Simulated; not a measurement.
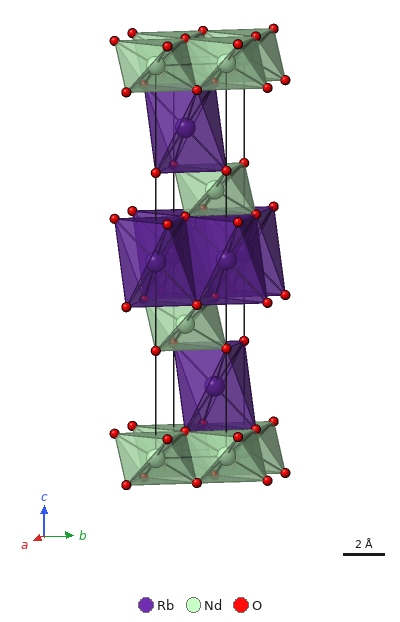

**Figure 1.** The structure as given in the input (polyhedral view of the cell 3 times as large as that of the calculation, set on its symmetry axes, seen slightly off an axis; polyhedra are completed across the faces of the cell).

## Density-of-states calculation of RbNdO₂

- system: RbNdO₂ (R-3m, 4 atoms in the cell)
- method: DFT r2SCAN, scalar-relativistic, plane waves, PAW, no spin polarisation

It belongs to a series of runs on one base structure; here: no spin, no U: the state that is screened.

Input file:
```yaml
crystal:
  lattice:
    - [1.8190325978, 1.05021896, 6.5264416156]
    - [-1.8190325978, 1.05021896, 6.5264416156]
    - [0.0, -2.10043792, 6.5264416156]
  atoms:
    - { symbol: Rb, position: [0.5, 0.5, 0.5] }
    - { symbol: Nd, position: [0.0, 0.0, 0.0] }
    - { symbol: O, position: [0.2735418439, 0.2735418439, 0.2735418439] }
    - { symbol: O, position: [0.7264581561, 0.7264581561, 0.7264581561] }
basis:
  ecutwfc: 500
  ecutrho_ratio: 4
kpoints:
  mp_grid: { grid: [4, 4, 4] }
hamiltonian:
  xc: r2scan
scf:
  occupations: { method: gaussian, width: 0.05 }
  n_extra_bands: 21
output:
  forces: true
  stress: true
  eigenvalues: true
  populations: true
  hubbard: { sites: [{ species: Nd, l: f }] }
  dos: { projected: true, de: 0.02 }
  write_density: true
  write_potential: true
  elf: true
  volumetric_format: npy
```

Run as:
```bash
dft run input.yaml --threads 4 --pin off --max-ram 6144MiB --backend cpu --events-out ev --progress --plain --runs-dir out
```

Log:
```
basis.fft_grid_basis auto: the FFT boxes are laid along the combinations [[1, -1, 0], [0, 1, 0], [0, -1, 1]] of the cell's own vectors, 3.638, 6.856 and 3.638 Å long. The dense box has 27×54×27 points. Along the cell's own vectors, as sized, it would have 54×54×54, 4.00 times as many. Of the 12 symmetry operations that the crystal satisfies within crystal.symmetry.tolerance (time reversal apart; of a slab, those that keep its plane) the dense box along the cell's own vectors carries 12, and the one as laid loses 8 of those. basis.fft_grid_basis: typed keeps the cell's own vectors: state it where this run's energies or levels are differenced outside the engine with another run's, or held beside a run that keeps those vectors. Those combinations have planes normal to reciprocal vector 3, as the cell's own vectors have. Each planar average written beside output.write_density, output.write_potential has a row for each plane of the box: 27. The volumetric files lie along those combinations, not along the cell's own vectors: a cube or XSF file states them, and fields.json those of NumPy files.
Nd: projections on atomic orbitals take those of the free atom [Kr 4d10] 4f4 5s2 5p6 5d0 6s2, of charge +0.00 (hamiltonian.pseudopotentials.projection_atoms); the dataset's partial waves leave at most 1.1e-3 of an orbital's norm unspanned inside its sphere
scf.n_extra_bands = 21 over 18 filled bands (N_el = 35.0): the run solves 39 bands
Engine: dft, aarch64-unknown-linux-gnu
Pseudopotentials: kind: paw
Pseudopotential: Rb, paw, valence charge 9, recommended cutoff 500 eV (meta_gga), Rb.paw
Pseudopotential: Nd, paw, valence charge 14, recommended cutoff 500 eV (meta_gga), Nd.paw
Pseudopotential: O, paw, valence charge 6, recommended cutoff 500 eV (meta_gga), O.paw
Functional definition: r2SCAN
  parameter k0 = 0.174
  parameter k1 = 0.065
  parameter a1 = 4.9479
  exchange = r2scan_x(k0 = k0, k1 = k1, a1 = a1)
  correlation = r2scan_c
Crystal: 4 atoms, lattice volume = 74.808 Å³
Basis set: ecut = 500 eV, 1937 PW (Γ), FFT grids on a1−a2, a2, −a2+a3, exchange–correlation on 108×216×108 points (64 copies of the dense FFT grid, shifted against one another)
Bands: 39, of which v1, the nominal top of the filled ones, is band 18 counted from 1 (17 counted from 0)
Symmetry: 12 space group operations
Space group: R-3m (ITA 166), of the structure as read, at distance tolerance 4.2e-5 Å
k-points: 13 of 64
Non-local potential: Rb, projectors of the file, l = 0: 3, l = 1: 2, l = 2: 2
Non-local potential: Nd, projectors of the file, l = 0: 3, l = 1: 2, l = 2: 2, l = 3: 3
Non-local potential: O, projectors of the file, l = 0: 2, l = 1: 2, l = 2: 1
PAW form: soft (Blöchl's): semilocal exchange-correlation on the pseudo side does not see the compensation charge
PAW frozen core: Rb, regenerated for the run's functional (the file was generated under x = pbe(κ = 0.804, μ = 0.2195149727645171), c = pbe(β = 0.06672455060314922))
PAW frozen core: Nd, regenerated for the run's functional (the file was generated under x = pbe(κ = 0.804, μ = 0.2195149727645171), c = pbe(β = 0.06672455060314922))
PAW frozen core: O, regenerated for the run's functional (the file was generated under x = pbe(κ = 0.804, μ = 0.2195149727645171), c = pbe(β = 0.06672455060314922))
PAW one-centre angular grid: Rb, 302 points (default); XC on 160 Gauss nodes
PAW one-centre angular grid: Nd, 2702 points (default); XC on 224 Gauss nodes
PAW one-centre angular grid: O, 302 points (default); XC on 160 Gauss nodes
Initial density: superposition of atomic densities (chi_scale 0.1, normalization cell, long waves kept (reshape's long-wave potential 0.14 eV rms))
Initial wavefunctions: pseudopotential atomic-orbital guess
Functional: x = r2scan, c = r2scan; τ floored in thin density (d = 2e-4 eV/Å³)
SCF iter   1: F=—  HF=-11763.568904 eV  |F-HF|=—  |Δ(HF+E_count)|=         —  Δρ=7.10e-2  dr2=2.98e0  dr2_τ=7.79e-2  ethr=3.10e-3  ⟨swp⟩=6.4  Hψ=2569  notcnv=0  defer=66
preconditioner: auto → Kerker (q_TF=auto, 2.404 Å⁻¹)  [metal: Δε(μ)=0.017 eV  Ē_g=16.181 eV  σ=0.050 eV  W_gap=0.19  n_scr=22 (ndim 8)  ℏωp=23.9 eV  f_vac=0.000  D(μ)=40.60/eV (n_scr^D=1220)]
SCF iter   2: F=—  HF=-11762.757490 eV  |F-HF|=—  |Δ(HF+E_count)|=   8.11e-1  Δρ=2.20e-2  dr2=5.03e-1  dr2_τ=8.35e-2  ethr=3.10e-3  ⟨swp⟩=2.1  Hψ=838  notcnv=0  defer=155
SCF iter   3: F=—  HF=-11762.753587 eV  |F-HF|=—  |Δ(HF+E_count)|=   3.90e-3  Δρ=1.44e-2  dr2=2.26e-1  dr2_τ=7.15e-3  ethr=1.44e-3  ⟨swp⟩=2.0  Hψ=714  notcnv=0  defer=141
SCF iter   4: F=—  HF=-11762.763118 eV  |F-HF|=—  |Δ(HF+E_count)|=   9.53e-3  Δρ=3.30e-3  dr2=1.34e-2  dr2_τ=5.87e-4  ethr=6.44e-4  ⟨swp⟩=2.2  Hψ=824  notcnv=0  defer=141
SCF iter   5: F=—  HF=-11762.762946 eV  |F-HF|=—  |Δ(HF+E_count)|=   1.72e-4  Δρ=9.93e-4  dr2=3.14e-3  dr2_τ=1.26e-4  ethr=3.83e-5  ⟨swp⟩=2.1  Hψ=759  notcnv=0  defer=148
SCF iter   6: F=—  HF=-11762.764179 eV  |F-HF|=—  |Δ(HF+E_count)|=         —  Δρ=3.19e-2  dr2=1.14e-1  dr2_τ=1.64e-2  ethr=8.97e-6  ⟨swp⟩=2.0  Hψ=618  notcnv=0  defer=149
Mixer restart at iter 6: flushing history
iteration 6: the lowest order of the open f orbitals that was found in this iteration's bands is taken; the next order that was found lies 167 meV over it there
SCF iter   7: F=—  HF=-11763.440294 eV  |F-HF|=—  |Δ(HF+E_count)|=   6.76e-1  Δρ=5.74e-3  dr2=5.89e-3  dr2_τ=2.48e-4  ethr=8.97e-6  ⟨swp⟩=2.0  Hψ=862  notcnv=0  defer=152
SCF iter   8: F=—  HF=-11763.447885 eV  |F-HF|=—  |Δ(HF+E_count)|=   7.59e-3  Δρ=1.28e-3  dr2=1.19e-3  dr2_τ=1.41e-4  ethr=8.97e-6  ⟨swp⟩=2.0  Hψ=924  notcnv=0  defer=170
SCF iter   9: F=—  HF=-11763.447708 eV  |F-HF|=—  |Δ(HF+E_count)|=   1.78e-4  Δρ=6.19e-4  dr2=4.41e-4  dr2_τ=2.79e-5  ethr=3.40e-6  ⟨swp⟩=2.0  Hψ=717  notcnv=0  defer=160
SCF iter  10: F=—  HF=-11763.447653 eV  |F-HF|=—  |Δ(HF+E_count)|=         —  Δρ=2.22e-4  dr2=1.37e-4  dr2_τ=1.32e-6  ethr=1.26e-6  ⟨swp⟩=1.0  Hψ=507  notcnv=0  defer=164
Mixer restart at iter 10: flushing history
SCF iter  11: F=—  HF=-11763.447645 eV  |F-HF|=—  |Δ(HF+E_count)|=   8.79e-6  Δρ=1.43e-4  dr2=6.99e-5  dr2_τ=9.32e-7  ethr=3.91e-7  ⟨swp⟩=2.0  Hψ=528  notcnv=0  defer=169
SCF iter  12: F=—  HF=-11763.447636 eV  |F-HF|=—  |Δ(HF+E_count)|=   8.66e-6  Δρ=1.63e-4  dr2=4.40e-5  dr2_τ=1.96e-6  ethr=2.00e-7  ⟨swp⟩=3.0  Hψ=743  notcnv=0  defer=165
SCF iter  13: F=—  HF=-11763.447624 eV  |F-HF|=—  |Δ(HF+E_count)|=   1.21e-5  Δρ=4.54e-5  dr2=4.58e-6  dr2_τ=2.64e-7  ethr=1.26e-7  ⟨swp⟩=2.2  Hψ=635  notcnv=0  defer=170
SCF iter  14: F=—  HF=-11763.447623 eV  |F-HF|=—  |Δ(HF+E_count)|=   1.19e-6  Δρ=2.26e-5  dr2=4.11e-7  dr2_τ=2.49e-8  ethr=1.31e-8  ⟨swp⟩=2.7  Hψ=635  notcnv=0  defer=172
SCF iter  15: F=-11763.447623 eV  HF=-11763.447623 eV  |F-HF|=8.95e-9  |Δ(HF+E_count)|=   5.28e-8  Δρ=7.00e-6  dr2=4.45e-8  dr2_τ=1.50e-9  ethr=2.86e-10  ⟨swp⟩=16.0  Hψ=4513  notcnv=0
SCF 1 converged in 15 iterations: F = -11763.447623 eV  dr2 = 4.45e-8
  greatest PAW one-centre occupation: 0.974 electrons in one spin orbital (limit 2), on the Rb atom at site 0 (counted from 0), in its partial waves of l = 0
```

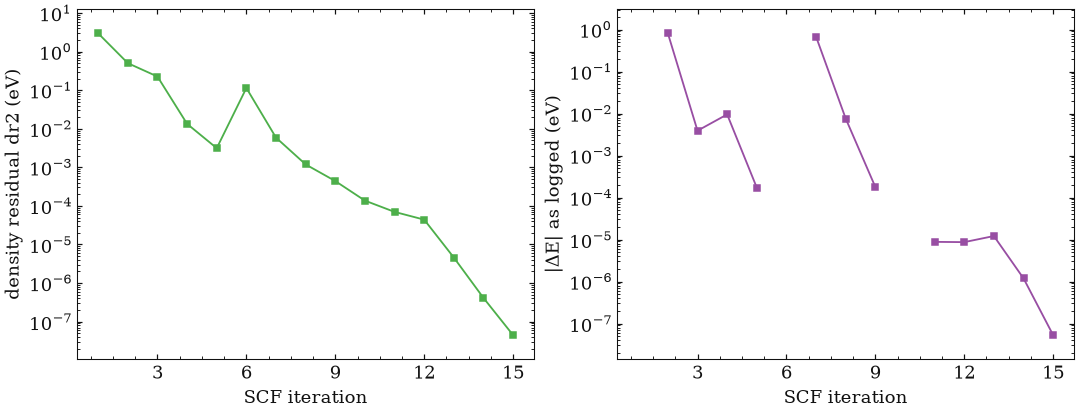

**Figure 2.** Convergence of the self-consistent field: density residual dr2 and size of the energy change against the SCF iteration. The residual comes down, with one marked jump up, by a factor of about 40, at step 6.

```
SCF converged after 15 iterations
Free energy (F): -11763.447623 eV
Harris-Foulkes:  -11763.447623 eV  (|F-HF|=8.95e-9)
Internal energy: -11763.425304 eV  (E = F + TS)
E sigma→0 (E₀):  -11763.436463 eV
Entropy (-TS):   -0.022319 eV (-5.580 meV/atom)
Fermi energy:    11.036608 eV
--- Per-component energies (eV) ---
  E_band       = -73.800332
  E_kinetic    = 912.142835
  E_local      = -2108.918339  (includes V_loc(G=0)·N_el)
  E_nonlocal   = 305.174107
  E_hartree    = 771.202702
  E_xc         = -494.983984
  E_vxc        = -641.283444  (∫ρ·V_xc dr)
  E_paw        = -8770.669168  (= ΣΔE_a)
  E_vpaw       = -119.890935  (= ΣTr[D̂ρ^β])
  E_aug_tail   = 0.002017  (compensation charges beyond the density's cutoff)
  E_vtau       = 36.566198  (kinetic-family band-sum trace: ∫τ·v_τ [+ j·A + Jᵃ·Aᵃ] dr)
  E_ewald      = -2377.305734
  E_core_change = -0.069740  (= ΣΔE_core)
  E_smearing   = -0.022319  (= −TS)
  E_closure    = -0.000000  (closes the sum)
  Σ components = -11763.447623   (vs F -11763.447623, Δ=0.00e0)
--- Forces (eV/Å), atoms counted from 1 ---
  atom   1  Rb     0.00000000    -0.00000000     0.00000000
  atom   2  Nd    -0.00000000     0.00000000     0.00000000
  atom   3  O      0.00000000    -0.00000000     0.17467497
  atom   4  O      0.00000000     0.00000000    -0.17467497
  max |Σ_I F_I| component: 5.55e-17 eV/Å
--- Stress (GPa, compression-positive) ---
       -3.557360       0.000000       0.000000
        0.000000      -3.557360      -0.000000
        0.000000       0.000000      -1.557020
  P = ⅓ Tr σ = -2.8906 GPa (-28.906 kbar)
--- Band table (eV; the first three rows and the last of 13) ---
  k-point 0: bands = ["-27.3237", "-18.7727", "-10.1222", "-8.4856", "-7.6967", "-7.6967", "-6.1532", "-2.1105", "-1.7840", "-1.7840", "5.5923", "5.9105", "5.9105", "7.2276", "7.3636", "7.3636", "10.6921", "11.5073", "11.5073", "11.7448", "12.0683", "12.1305", "12.1904", "12.1904", "14.1120", "14.4405", "14.4405", "15.5440", "16.8920", "16.8920", "17.3093", "18.0489", "18.0489", "20.6936", "20.6936", "20.7173", "23.2005", "23.5898", "24.7294"]
  k-point 1: bands = ["-27.2563", "-18.6913", "-9.9741", "-9.5505", "-7.8387", "-7.0272", "-6.3412", "-2.4028", "-2.0788", "-1.9314", "6.0086", "6.2324", "6.2997", "6.8395", "7.3043", "7.3623", "10.7462", "11.1845", "11.3090", "11.5711", "12.0005", "12.1576", "12.1683", "13.4611", "13.6576", "14.8643", "15.6062", "15.6593", "15.7845", "17.1504", "18.2305", "18.3388", "18.7248", "20.0947", "21.5894", "22.5140", "23.8479", "24.6806", "26.4872"]
  k-point 2: bands = ["-27.1875", "-18.6074", "-10.6362", "-8.6076", "-8.2314", "-7.9746", "-5.8154", "-2.9685", "-2.0722", "-2.0633", "5.8522", "6.3899", "6.9379", "7.0566", "7.1463", "7.4074", "10.8347", "11.0090", "11.1705", "11.3227", "11.9436", "12.1798", "12.2100", "13.1680", "13.3539", "14.9724", "16.2430", "16.9191", "17.1576", "17.4235", "18.7655", "19.4339", "19.4476", "21.4194", "22.6705", "23.1086", "23.6338", "24.6050", "24.7226"]
  k-point 12: bands = ["-27.3235", "-18.7746", "-10.0645", "-8.5689", "-7.6967", "-7.6967", "-6.1264", "-2.1217", "-1.7847", "-1.7847", "5.9590", "5.9590", "6.0102", "6.6561", "7.2913", "7.2913", "10.6378", "11.4922", "11.4922", "11.6468", "12.0683", "12.1766", "12.1766", "12.8738", "14.2263", "14.7014", "14.7014", "15.7191", "15.7933", "16.6479", "16.6479", "18.6201", "18.6201", "19.3895", "19.3895", "22.6053", "23.3249", "24.0877", "27.0312"]
--- Löwdin populations: 4 sites ---
  site symbol       q [e]
     0     Rb      8.1023
     1     Nd     13.3611
     2      O      6.6938
     3      O      6.6938
  spilling = 0.004258 (of n_electrons = 35.000000)
--- Occupation matrices: 1 shell (Löwdin-built; ε = 2.00e-2, provisional) ---
  Nd1 f_4F: site group D3d (-3m)
  Nd1 f_4F -      Tr n = 1.7200  λ = 0.019 0.019 0.027 0.082 0.318 0.318 0.937  [3× x(x2-3y2) 0.33 Eu(0.67) | y(3x2-y2) 0.54 A2u(1.00) | 2× z(x2-y2) 0.38 Eu(1.00) | z3 0.54 A2u(1.00)]
  Tr n, λ and their labels are of the run-group-symmetrised matrices; stabiliser: 24 of 24 elements of G0×{1,Θ} (closed), max defect 1.6e-15 at τ = 4.2e-3
```

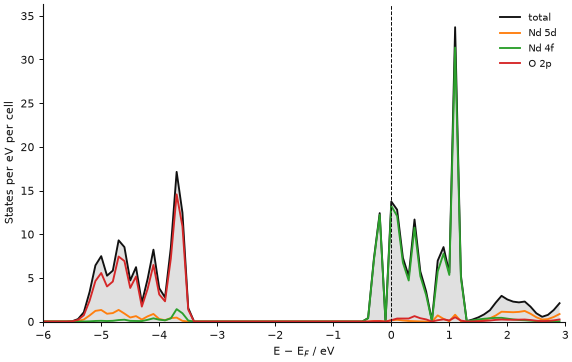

**Figure 3.** Density of states (projected on Löwdin-orthogonalised atomic shells), with energies from the Fermi level. There are states at the Fermi level: a metal at this level of theory.

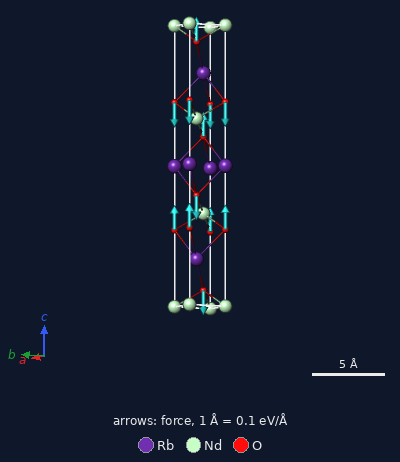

**Figure 4.** Forces on the atoms as teal arrows (ball-and-stick view of the cell 3 times as large as that of the calculation, set on its symmetry axes, seen at an oblique angle). The largest act on O3, O4 (0.17 eV/Å). Atoms are counted from 1 in the order of the input and aren't labelled in the picture. 

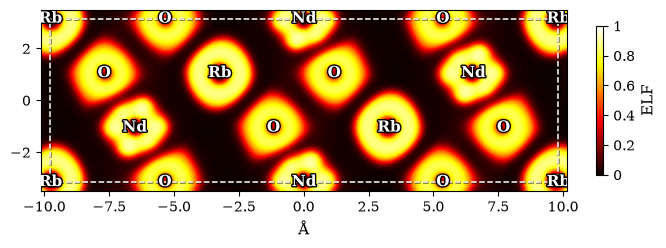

**Figure 5.** ELF on the (110) plane of the conventional cell. Atoms in the plane: Rb, Nd and O. Nd–O (2.40 Å): the ELF is about 0.20 at the midpoint; a polar contact without a shared pair, in a metal. Rb–O (2.96 Å): the ELF is about 0.05 at the midpoint (a polar contact without a shared pair, in a metal). The strong features right at Rb and Nd lie inside the PAW spheres (semicore, d or f shells) and say nothing about bonding. In a PAW calculation such maps are meaningful between the atoms, not at the nuclei.

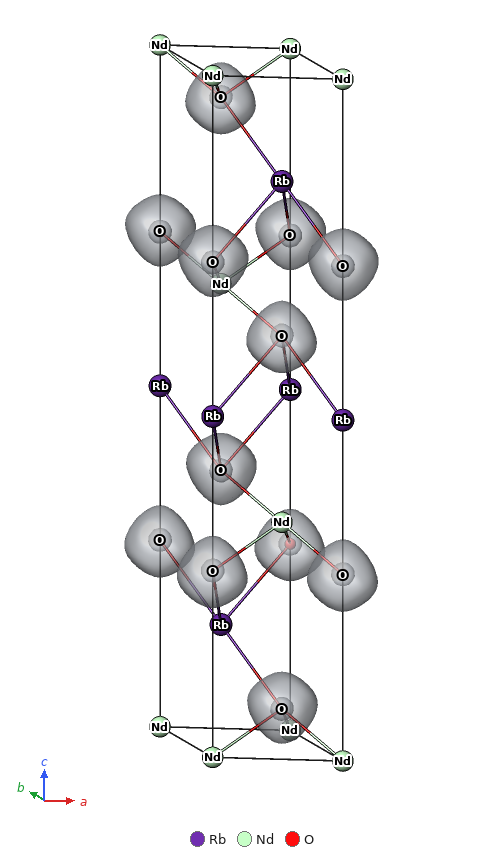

**Figure 6.** Isosurface of the electron localisation function at 0.65 (grey), seen at an oblique angle. Only the valence region is drawn (cores and ρ < 0.01 e/Å³ removed). Sticks mark near contacts. The outline is the cell set on symmetry axes. Along the contacts the grid gives the following. Nd–O (2.40 Å): the ELF is about 0.20 at the midpoint; a polar contact without a shared pair, in a metal. Rb–O (2.96 Å): the ELF is about 0.05 at the midpoint (a polar contact without a shared pair, in a metal).

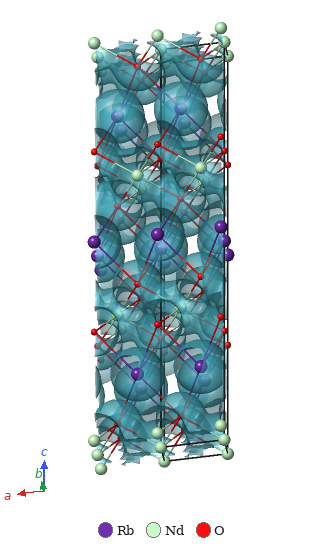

**Figure 7.** Isosurface of the valence charge density (pseudo) at 0.15 e/Å³ (cyan), seen at an oblique angle. Sticks mark near contacts. The outline is the cell set on symmetry axes. At this value the density is joined into sheets; it holds about 90 % of the electrons treated as valence (semicore included). It is pinched off along the Rb–O (2.96 Å) contacts. On the grid the lowest density along these lines, outside the cores, is 0.4 e/Å³ (Nd–O, 2.40 Å) and 0.1 e/Å³ (Rb–O, 2.96 Å).

Key numbers:

```tsv
quantity	value
outcome	converged
space group (tolerance 0.01 Å)	R-3m (166)
electrons treated	35
free energy	−11763.4476 eV
Fermi energy	11.037 eV
gap on the k-point mesh	none (metallic)
pressure	−2.89 GPa
largest force (length of the vector)	0.175 eV/Å
hardware	4 threads of Arm Neoverse V2, 24 GiB of memory available, shared host
wall time	4.5 s (CPU time 15 s)
peak memory	0.51 GiB
```

Notes:

The f shell of Nd is treated without spin polarisation, U or a localised state, so a metallic result may be an artefact of the set-up. The k-point mesh is coarse for a cell of this size, so the results may not be converged.
